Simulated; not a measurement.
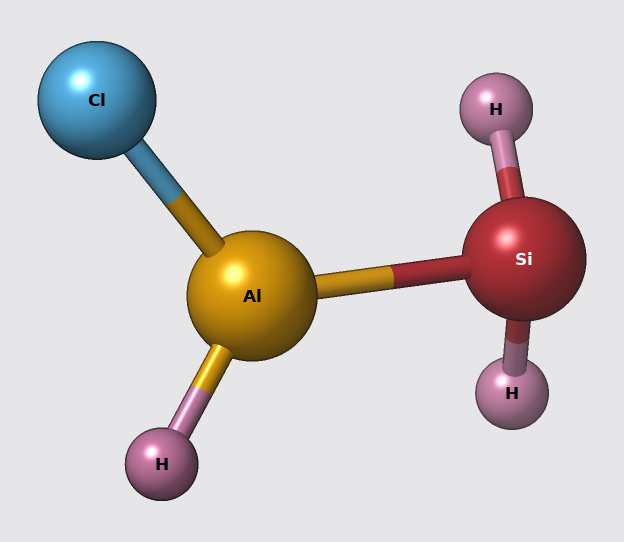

Charge −1, singlet. The computed structure is the end point of a PBE0-D4/def2-TZVPD optimisation. No frequency run is at hand to confirm it as a minimum.

Which formula does it have?

Answer. AlClH₃Si⁻, 6 atoms: 1 aluminium, 1 chlorine, 3 hydrogen and 1 silicon.

Name some functional groups or characteristic bonds that it holds.

Answer. Among them: Si–H bond.

Give the symmetry (Schoenflies symbol).

Answer. C1.

The PBE0-D4/def2-TZVPD relaxation behind this (6 atoms in its input) took 78 s of wall time on 2 threads of Arm Neoverse V1. The host was shared, so the time is rough. The program was a development build.
